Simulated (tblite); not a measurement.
Geometry relaxation of C3H8OSSi2 (part 1 of 4)

C3H8OSSi2, computed with GFN2-xTB geometry optimisation, gas phase (tblite 0.8.0).

It belongs to a series of runs on one base structure; here: ring closed by a new C-C bond.

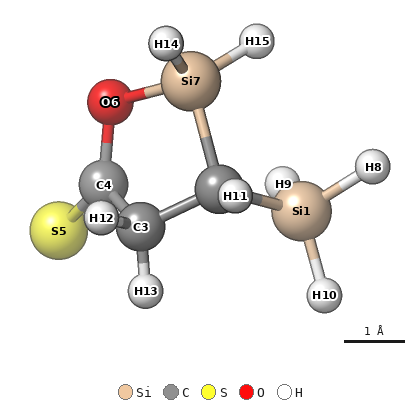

Fig. 1: The structure as given in the input (ball-and-stick view, seen at a tilt; atoms are numbered from 1 in the order of the input).

## Key numbers

| quantity | value |
| --- | --- |
| outcome | converged |
| total energy | −579.9222 eV |
| hardware | 1 CPU thread, shared host |
| wall time | 0.97 s |
| peak memory | 0.18 GiB |

## The input
```
{"job": {"kind": "relax", "xc": "GFN2-xTB", "basis": "xTB"}, "charge": 0, "multiplicity": 1}
Si    -1.636600    -0.746000    -0.396400
C     -0.299100     0.507800    -0.540400
C      1.073200    -0.051900    -0.816200
C      1.634600    -0.647900     0.381200
S      2.450400    -2.098300     0.379300
O      1.401500     0.118500     1.518300
Si     0.024100     1.147800     1.213600
H     -2.889500    -0.008100    -0.071700
H     -1.355200    -1.701200     0.686700
H     -1.899000    -1.402200    -1.681000
H     -0.555300     1.371000    -1.169900
H      1.713400     0.834100    -1.072100
H      1.081800    -0.726200    -1.680300
H      0.382400     2.569000     1.185900
H     -1.131300     0.841700     2.041200
```

The first line tells a small driver script what to run in tblite; the rest is the geometry in Å.

Run as:
```bash
OMP_NUM_THREADS=1 python <driver script> task.json out
```

## Log
```
step      E/eV     max force
  0    -579.31364    2.215
  1    -579.53794    1.096
  2    -579.60326    0.837
  3    -579.65894    0.692
  4    -579.70159    0.567
  5    -579.74139    0.548
  6    -579.77373    0.622
  7    -579.80083    0.551
  8    -579.82416    0.357
  9    -579.84077    0.270
 10    -579.84948    0.193
 11    -579.85413    0.166
 12    -579.85819    0.179
 13    -579.86267    0.173
 14    -579.86702    0.189
 15    -579.87079    0.155
 16    -579.87435    0.174
 17    -579.87827    0.170
 18    -579.88258    0.179
 19    -579.88734    0.168
 20    -579.89226    0.171
 21    -579.89667    0.157
 22    -579.90012    0.163
 23    -579.90267    0.157
 24    -579.90473    0.122
 25    -579.90664    0.104
 26    -579.90821    0.102
 27    -579.90929    0.067
 28    -579.91000    0.059
 29    -579.91051    0.054
 30    -579.91093    0.044
 31    -579.91131    0.045
 32    -579.91169    0.044
 33    -579.91208    0.046
 34    -579.91245    0.044
 35    -579.91278    0.048
 36    -579.91309    0.043
 37    -579.91341    0.047
 38    -579.91373    0.044
 39    -579.91402    0.036
 40    -579.91433    0.048
 41    -579.91471    0.054
 42    -579.91520    0.066
 43    -579.91573    0.058
 44    -579.91616    0.047
 45    -579.91649    0.049
 46    -579.91680    0.045
 47    -579.91725    0.056
 48    -579.91783    0.071
 49    -579.91839    0.059
 50    -579.91876    0.045
 51    -579.91901    0.039
 52    -579.91921    0.034
 53    -579.91942    0.036
 54    -579.91966    0.035
 55    -579.91986    0.035
 56    -579.92003    0.030
 57    -579.92016    0.031
 58    -579.92029    0.028
 59    -579.92044    0.027
 60    -579.92059    0.028
 61    -579.92073    0.031
 62    -579.92088    0.032
 63    -579.92107    0.035
 64    -579.92131    0.040
 65    -579.92155    0.040
 66    -579.92172    0.037
 67    -579.92181    0.032
 68    -579.92188    0.030
 69    -579.92196    0.023
 70    -579.92206    0.019
 71    -579.92212    0.018
 72    -579.92216    0.015
 73    -579.92219    0.009
```

## Trajectory as extended XYZ (Å, eV, eV/Å), 54 of the 74 frames kept, from step=0 to step=73
```
15
Properties=species:S:1:pos:R:3:forces:R:3 step=0 energy=-579.31364
Si   -1.6366   -0.7460   -0.3964   -1.6090  -0.9260  -0.1620
C    -0.2991    0.5078   -0.5404    0.3830   1.3600   0.6860
C     1.0732   -0.0519   -0.8162    0.3270   0.8090  -1.9470
C     1.6346   -0.6479    0.3812    0.8240  -0.7990   1.8950
S     2.4504   -2.0983    0.3793   -0.7930   1.6370   0.3280
O     1.4015    0.1185    1.5183   -1.1690  -0.3000  -1.7980
Si    0.0241    1.1478    1.2136    0.8060  -0.1380   0.5950
H    -2.8895   -0.0081   -0.0717    0.3130  -0.1550  -0.0050
H    -1.3552   -1.7012    0.6867    0.0050   0.0440  -0.2170
H    -1.8990   -1.4022   -1.6810    0.1610  -0.0750   0.0440
H    -0.5553    1.3710   -1.1699    0.1000  -0.5100  -0.1820
H     1.7134    0.8341   -1.0721   -0.0750  -0.6360   0.0390
H     1.0818   -0.7262   -1.6803    0.1820  -0.0530   0.1860
H     0.3824    2.5690    1.1859    0.2460  -0.2200   0.1930
H    -1.1313    0.8417    2.0412    0.2960  -0.0360   0.3450
15
Properties=species:S:1:pos:R:3:forces:R:3 step=1 energy=-579.53794
Si   -1.6596   -0.7593   -0.3987   -0.6050  -0.1940  -0.1100
C    -0.2936    0.5273   -0.5306    0.0350   0.1870   0.5320
C     1.0779   -0.0403   -0.8440    0.2090   0.1780  -0.0760
C     1.6464   -0.6594    0.4082   -0.3390   0.5900  -0.1270
S     2.4391   -2.0750    0.3840   -0.1070   0.4490   0.4280
O     1.3849    0.1142    1.4927   -0.8300  -0.1340  -0.7030
Si    0.0357    1.1459    1.2221    0.4380   0.0100   0.4010
H    -2.8850   -0.0103   -0.0718    0.0710  -0.0650   0.0430
H    -1.3551   -1.7006    0.6836   -0.0090  -0.0280  -0.1560
H    -1.8967   -1.4033   -1.6804    0.1030  -0.1700  -0.1340
H    -0.5538    1.3638   -1.1726   -0.0130  -0.1670  -0.3030
H     1.7123    0.8251   -1.0715    0.2740  -0.2030  -0.1690
H     1.0844   -0.7270   -1.6777    0.1270  -0.2430  -0.1900
H     0.3859    2.5658    1.1886    0.2900  -0.1650   0.2380
H    -1.1271    0.8411    2.0462    0.3550  -0.0410   0.3250
15
Properties=species:S:1:pos:R:3:forces:R:3 step=3 energy=-579.65894
Si   -1.6897   -0.7702   -0.4047    0.2980   0.1620  -0.0650
C    -0.2926    0.5396   -0.5061   -0.1810  -0.2070  -0.1760
C     1.0836   -0.0322   -0.8577   -0.2350  -0.0330   0.0400
C     1.6342   -0.6383    0.4005   -0.2520   0.1620  -0.6240
S     2.4307   -2.0446    0.4091    0.0880   0.1130   0.3760
O     1.3397    0.1085    1.4614   -0.1240  -0.0730   0.4300
Si    0.0550    1.1486    1.2439   -0.3200   0.2310   0.0050
H    -2.8835   -0.0128   -0.0687   -0.2340   0.0720   0.0890
H    -1.3561   -1.7025    0.6742   -0.0460  -0.0760  -0.1220
H    -1.8907   -1.4134   -1.6887    0.0620  -0.1680  -0.1790
H    -0.5541    1.3512   -1.1873   -0.0350  -0.1760  -0.0680
H     1.7292    0.8153   -1.0823    0.2820   0.0340  -0.2660
H     1.0915   -0.7374   -1.6843    0.0280  -0.0340  -0.0410
H     0.4040    2.5575    1.2031    0.3550   0.0420   0.2570
H    -1.1056    0.8387    2.0657    0.3150  -0.0480   0.3470
15
Properties=species:S:1:pos:R:3:forces:R:3 step=4 energy=-579.70159
Si   -1.6977   -0.7722   -0.4090    0.3920   0.1890  -0.0820
C    -0.2961    0.5417   -0.4988   -0.1600  -0.1890  -0.3700
C     1.0808   -0.0284   -0.8651   -0.2330   0.0560  -0.0840
C     1.6238   -0.6263    0.3844   -0.1190  -0.0450  -0.1650
S     2.4282   -2.0266    0.4294    0.1160   0.0570   0.2770
O     1.3156    0.1039    1.4560    0.1550  -0.1770   0.4400
Si    0.0568    1.1552    1.2542   -0.4670   0.2070  -0.2470
H    -2.8881   -0.0124   -0.0653   -0.2290   0.0560   0.0660
H    -1.3576   -1.7051    0.6669   -0.0560  -0.0850  -0.1120
H    -1.8865   -1.4220   -1.6967    0.0580  -0.1090  -0.1010
H    -0.5549    1.3409   -1.1956   -0.0780  -0.1140  -0.0110
H     1.7432    0.8112   -1.0933    0.1070  -0.0010  -0.2530
H     1.0955   -0.7429   -1.6879   -0.0410   0.0570   0.0100
H     0.4207    2.5546    1.2158    0.3610   0.1530   0.2410
H    -1.0883    0.8364    2.0830    0.1950  -0.0550   0.3910
15
Properties=species:S:1:pos:R:3:forces:R:3 step=6 energy=-579.77373
Si   -1.6985   -0.7685   -0.4222    0.0230   0.0110  -0.0720
C    -0.3076    0.5398   -0.5039    0.0620   0.0690  -0.3320
C     1.0687   -0.0165   -0.8849    0.0930   0.0020  -0.0200
C     1.6011   -0.6085    0.3627    0.0880  -0.2190   0.5760
S     2.4296   -1.9900    0.4789    0.1470  -0.0480   0.0120
O     1.2772    0.0866    1.4595    0.0250   0.0580   0.0330
Si    0.0406    1.1739    1.2563   -0.1630  -0.0330  -0.3840
H    -2.9046   -0.0112   -0.0570    0.0300  -0.0970  -0.0520
H    -1.3634   -1.7142    0.6469   -0.0560  -0.0500  -0.1220
H    -1.8750   -1.4416   -1.7136    0.0590   0.0410   0.0860
H    -0.5627    1.3192   -1.2133   -0.2030   0.1440  -0.0960
H     1.7693    0.8009   -1.1265   -0.2390  -0.0660  -0.1590
H     1.0990   -0.7491   -1.6943   -0.1580   0.1150   0.0190
H     0.4708    2.5580    1.2519    0.2520   0.0890   0.1670
H    -1.0490    0.8292    2.1377    0.0400  -0.0170   0.3410
15
Properties=species:S:1:pos:R:3:forces:R:3 step=7 energy=-579.80083
Si   -1.6964   -0.7656   -0.4295   -0.1600  -0.0900  -0.0380
C    -0.3114    0.5393   -0.5154    0.1310   0.1700  -0.1760
C     1.0654   -0.0125   -0.8918    0.2130  -0.1120   0.1290
C     1.5930   -0.6060    0.3659    0.1030  -0.1350   0.5240
S     2.4348   -1.9773    0.4999    0.1520  -0.0910  -0.0660
O     1.2626    0.0813    1.4641   -0.1270   0.1960  -0.1240
Si    0.0286    1.1812    1.2467   -0.0250  -0.0420  -0.1960
H    -2.9112   -0.0130   -0.0548    0.1350  -0.1460  -0.0990
H    -1.3674   -1.7194    0.6355   -0.0460  -0.0270  -0.1210
H    -1.8688   -1.4488   -1.7187    0.0520   0.0780   0.1090
H    -0.5714    1.3142   -1.2231   -0.2110   0.2330  -0.1690
H     1.7745    0.7957   -1.1448   -0.2870  -0.0600  -0.0850
H     1.0963   -0.7487   -1.6967   -0.1680   0.0650   0.0090
H     0.4984    2.5619    1.2714    0.1430  -0.0800   0.1150
H    -1.0315    0.8257    2.1693    0.0930   0.0410   0.1880
15
Properties=species:S:1:pos:R:3:forces:R:3 step=8 energy=-579.82416
Si   -1.6960   -0.7642   -0.4362   -0.2040  -0.1130  -0.0020
C    -0.3125    0.5412   -0.5295    0.1000   0.2040  -0.0090
C     1.0661   -0.0121   -0.8939    0.1890  -0.1760   0.2140
C     1.5879   -0.6065    0.3767    0.0950  -0.0210   0.2850
S     2.4428   -1.9695    0.5163    0.1320  -0.0870  -0.0880
O     1.2489    0.0810    1.4678   -0.2010   0.2400  -0.1710
Si    0.0165    1.1873    1.2347    0.0570   0.0040   0.0300
H    -2.9147   -0.0171   -0.0548    0.1680  -0.1520  -0.1210
H    -1.3717   -1.7244    0.6236   -0.0290  -0.0190  -0.1020
H    -1.8626   -1.4534   -1.7211    0.0360   0.0780   0.0710
H    -0.5829    1.3147   -1.2345   -0.1510   0.2280  -0.1950
H     1.7734    0.7907   -1.1620   -0.2410  -0.0390  -0.0050
H     1.0905   -0.7470   -1.6984   -0.1430  -0.0180   0.0160
H     0.5244    2.5635    1.2901    0.0340  -0.2290   0.0610
H    -1.0145    0.8237    2.1993    0.1580   0.1010   0.0150
15
Properties=species:S:1:pos:R:3:forces:R:3 step=10 energy=-579.84948
Si   -1.6998   -0.7656   -0.4425    0.0480   0.0110   0.0040
C    -0.3115    0.5512   -0.5447   -0.0790   0.0940   0.1070
C     1.0715   -0.0198   -0.8863   -0.0980  -0.0660   0.0880
C     1.5881   -0.6087    0.3973    0.0290   0.0830  -0.1160
S     2.4571   -1.9666    0.5275    0.0540   0.0280  -0.0230
O     1.2308    0.0906    1.4678   -0.0360   0.0500  -0.0160
Si    0.0049    1.1946    1.2239    0.0370   0.0500   0.1030
H    -2.9117   -0.0276   -0.0608    0.0280  -0.0630  -0.0830
H    -1.3770   -1.7307    0.6079    0.0020  -0.0470  -0.0380
H    -1.8554   -1.4542   -1.7210    0.0100   0.0240  -0.0530
H    -0.5996    1.3249   -1.2531    0.0360   0.0350  -0.0760
H     1.7613    0.7848   -1.1777   -0.0660  -0.0190   0.0810
H     1.0778   -0.7467   -1.6978   -0.0760  -0.1150   0.0810
H     0.5502    2.5543    1.3103   -0.0140  -0.1890   0.0180
H    -0.9910    0.8275    2.2274    0.1270   0.1240  -0.0770
15
Properties=species:S:1:pos:R:3:forces:R:3 step=11 energy=-579.85413
Si   -1.7003   -0.7661   -0.4435    0.1190   0.0340  -0.0130
C    -0.3129    0.5560   -0.5446   -0.0940   0.0370   0.0630
C     1.0706   -0.0227   -0.8832   -0.1610   0.0060   0.0070
C     1.5893   -0.6074    0.3994    0.0020   0.0560  -0.1160
S     2.4608   -1.9651    0.5288    0.0310   0.0750  -0.0090
O     1.2260    0.0937    1.4664    0.0640  -0.0350   0.0360
Si    0.0042    1.1970    1.2247    0.0080   0.0160   0.0230
H    -2.9101   -0.0313   -0.0640   -0.0320  -0.0300  -0.0630
H    -1.3780   -1.7329    0.6040    0.0100  -0.0530  -0.0230
H    -1.8538   -1.4536   -1.7221    0.0110   0.0190  -0.0670
H    -0.6019    1.3278   -1.2585    0.0740  -0.0210  -0.0140
H     1.7571    0.7830   -1.1785   -0.0400  -0.0260   0.0800
H     1.0736   -0.7494   -1.6957   -0.0720  -0.1070   0.1050
H     0.5544    2.5477    1.3144    0.0210  -0.0740   0.0200
H    -0.9836    0.8313    2.2305    0.0590   0.1030  -0.0280
15
Properties=species:S:1:pos:R:3:forces:R:3 step=12 energy=-579.85819
Si   -1.6990   -0.7661   -0.4452    0.1200   0.0270  -0.0270
C    -0.3159    0.5611   -0.5434   -0.0710  -0.0120   0.0050
C     1.0667   -0.0246   -0.8810   -0.1640   0.0520  -0.0490
C     1.5898   -0.6049    0.3993   -0.0240   0.0150  -0.0620
S     2.4646   -1.9611    0.5310    0.0200   0.1040  -0.0140
O     1.2218    0.0953    1.4654    0.1270  -0.0800   0.0570
Si    0.0037    1.1995    1.2257    0.0040  -0.0300  -0.0410
H    -2.9096   -0.0352   -0.0679   -0.0640  -0.0140  -0.0510
H    -1.3788   -1.7361    0.5996    0.0180  -0.0510  -0.0170
H    -1.8518   -1.4531   -1.7247    0.0180   0.0270  -0.0620
H    -0.6028    1.3294   -1.2641    0.0850  -0.0450   0.0360
H     1.7532    0.7805   -1.1786   -0.0340  -0.0310   0.0650
H     1.0686   -0.7540   -1.6921   -0.0780  -0.0840   0.1150
H     0.5601    2.5409    1.3194    0.0570   0.0420   0.0180
H    -0.9751    0.8363    2.2346   -0.0160   0.0790   0.0270
15
Properties=species:S:1:pos:R:3:forces:R:3 step=14 energy=-579.86702
Si   -1.6917   -0.7654   -0.4512   -0.0560  -0.0420  -0.0280
C    -0.3258    0.5715   -0.5420    0.0280  -0.0810  -0.0480
C     1.0501   -0.0267   -0.8782   -0.0180   0.0310  -0.0540
C     1.5880   -0.5980    0.3973   -0.0670  -0.0520   0.0650
S     2.4760   -1.9450    0.5363    0.0370   0.0880  -0.0590
O     1.2174    0.0953    1.4661    0.1020  -0.0390   0.0340
Si    0.0029    1.2035    1.2250    0.0590  -0.0540  -0.0310
H    -2.9120   -0.0459   -0.0802   -0.0530  -0.0190  -0.0410
H    -1.3796   -1.7468    0.5868    0.0350  -0.0190  -0.0250
H    -1.8451   -1.4505   -1.7342    0.0420   0.0490  -0.0360
H    -0.6014    1.3313   -1.2758    0.0470  -0.0160   0.0880
H     1.7418    0.7724   -1.1772   -0.0220  -0.0200  -0.0080
H     1.0511   -0.7693   -1.6772   -0.0930  -0.0310   0.0690
H     0.5797    2.5290    1.3337    0.0860   0.1680  -0.0080
H    -0.9558    0.8524    2.2491   -0.1250   0.0360   0.0840
15
Properties=species:S:1:pos:R:3:forces:R:3 step=15 energy=-579.87079
Si   -1.6888   -0.7659   -0.4543   -0.1390  -0.0660  -0.0170
C    -0.3299    0.5740   -0.5423    0.0500  -0.0810  -0.0070
C     1.0416   -0.0274   -0.8773    0.0650  -0.0240  -0.0060
C     1.5858   -0.5963    0.3972   -0.0610  -0.0530   0.0780
S     2.4824   -1.9366    0.5358    0.0580   0.0430  -0.0730
O     1.2196    0.0948    1.4679    0.0300   0.0160   0.0140
Si    0.0043    1.2037    1.2242    0.0710  -0.0050   0.0380
H    -2.9143   -0.0513   -0.0873   -0.0400  -0.0260  -0.0370
H    -1.3789   -1.7520    0.5808    0.0390  -0.0020  -0.0330
H    -1.8413   -1.4475   -1.7394    0.0490   0.0470  -0.0370
H    -0.5990    1.3323   -1.2783    0.0130   0.0120   0.0840
H     1.7354    0.7687   -1.1756   -0.0030  -0.0100  -0.0520
H     1.0404   -0.7773   -1.6682   -0.0840  -0.0180   0.0180
H     0.5894    2.5275    1.3390    0.0660   0.1360  -0.0260
H    -0.9510    0.8612    2.2559   -0.1150   0.0290   0.0570
15
Properties=species:S:1:pos:R:3:forces:R:3 step=17 energy=-579.87827
Si   -1.6906   -0.7702   -0.4596   -0.1250  -0.0260  -0.0020
C    -0.3348    0.5732   -0.5403    0.0140  -0.0210   0.1250
C     1.0298   -0.0317   -0.8738    0.0970  -0.0960   0.0790
C     1.5803   -0.5969    0.4002    0.0290  -0.0140   0.0340
S     2.4977   -1.9220    0.5261    0.0870  -0.0500  -0.0520
O     1.2289    0.0957    1.4732   -0.0890   0.0680   0.0000
Si    0.0118    1.2041    1.2269    0.0080   0.1120   0.1280
H    -2.9210   -0.0622   -0.1029   -0.0590  -0.0200  -0.0120
H    -1.3743   -1.7610    0.5700    0.0280   0.0110  -0.0400
H    -1.8324   -1.4378   -1.7512    0.0460   0.0150  -0.0640
H    -0.5923    1.3357   -1.2751   -0.0410   0.0190   0.0810
H     1.7230    0.7622   -1.1732    0.0390  -0.0270  -0.1150
H     1.0161   -0.7933   -1.6505   -0.0240  -0.0080  -0.0740
H     0.6058    2.5318    1.3430    0.0110   0.0030  -0.0490
H    -0.9522    0.8804    2.2652   -0.0200   0.0320  -0.0370
15
Properties=species:S:1:pos:R:3:forces:R:3 step=18 energy=-579.88258
Si   -1.6955   -0.7737   -0.4628   -0.0390   0.0250  -0.0040
C    -0.3370    0.5714   -0.5359   -0.0160   0.0220   0.1640
C     1.0256   -0.0363   -0.8704    0.0400  -0.0830   0.0810
C     1.5776   -0.5982    0.4034    0.0970   0.0120   0.0070
S     2.5087   -1.9144    0.5187    0.0810  -0.0710  -0.0190
O     1.2328    0.0976    1.4763   -0.1030   0.0420   0.0040
Si    0.0167    1.2070    1.2318   -0.0440   0.1360   0.1080
H    -2.9270   -0.0688   -0.1121   -0.0860  -0.0100   0.0050
H    -1.3706   -1.7658    0.5627    0.0130   0.0090  -0.0390
H    -1.8258   -1.4316   -1.7599    0.0380   0.0010  -0.0710
H    -0.5891    1.3377   -1.2699   -0.0560  -0.0060   0.0970
H     1.7172    0.7577   -1.1750    0.0410  -0.0650  -0.1200
H     1.0012   -0.8027   -1.6421    0.0160   0.0070  -0.0860
H     0.6158    2.5360    1.3436   -0.0120  -0.0520  -0.0520
H    -0.9549    0.8922    2.2699    0.0290   0.0350  -0.0740
15
Properties=species:S:1:pos:R:3:forces:R:3 step=19 energy=-579.88734
Si   -1.7020   -0.7772   -0.4671    0.0590   0.0760  -0.0130
C    -0.3398    0.5701   -0.5281   -0.0320   0.0510   0.1570
C     1.0212   -0.0425   -0.8660   -0.0390  -0.0400   0.0520
C     1.5760   -0.5993    0.4077    0.1510   0.0360  -0.0130
S     2.5230   -1.9057    0.5112    0.0580  -0.0620   0.0230
O     1.2340    0.0999    1.4797   -0.0780  -0.0110   0.0130
Si    0.0211    1.2130    1.2389   -0.0770   0.1090   0.0430
H    -2.9359   -0.0768   -0.1225   -0.1050  -0.0070   0.0170
H    -1.3664   -1.7715    0.5530   -0.0070   0.0060  -0.0380
H    -1.8171   -1.4248   -1.7716    0.0280  -0.0010  -0.0570
H    -0.5869    1.3394   -1.2627   -0.0630  -0.0360   0.1180
H     1.7116    0.7506   -1.1805    0.0230  -0.1150  -0.1030
H     0.9845   -0.8133   -1.6342    0.0510   0.0320  -0.0630
H     0.6287    2.5401    1.3445   -0.0270  -0.0760  -0.0510
H    -0.9562    0.9062    2.2757    0.0560   0.0360  -0.0870
15
Properties=species:S:1:pos:R:3:forces:R:3 step=21 energy=-579.89667
Si   -1.7124   -0.7798   -0.4778    0.1150   0.1050  -0.0190
C    -0.3469    0.5711   -0.5059   -0.0070   0.0240   0.0190
C     1.0095   -0.0556   -0.8561   -0.0970   0.0530  -0.0210
C     1.5803   -0.5981    0.4162    0.1140   0.0560  -0.0220
S     2.5547   -1.8881    0.5021   -0.0020   0.0230   0.0860
O     1.2290    0.1023    1.4863    0.0250  -0.1020   0.0240
Si    0.0255    1.2302    1.2534   -0.0130  -0.0650  -0.0950
H    -2.9597   -0.0943   -0.1422   -0.0550  -0.0360   0.0120
H    -1.3595   -1.7831    0.5289   -0.0460   0.0150  -0.0420
H    -1.7971   -1.4119   -1.7978    0.0160   0.0420   0.0250
H    -0.5879    1.3400   -1.2435   -0.0700  -0.0270   0.1150
H     1.7015    0.7276   -1.1993   -0.0300  -0.1460  -0.0390
H     0.9537   -0.8323   -1.6211    0.0600   0.0630   0.0320
H     0.6574    2.5441    1.3467   -0.0290  -0.0300  -0.0430
H    -0.9526    0.9359    2.2882    0.0210   0.0260  -0.0320
```

Hardware: one thread of Arm Neoverse N1. The machine was shared with other jobs.
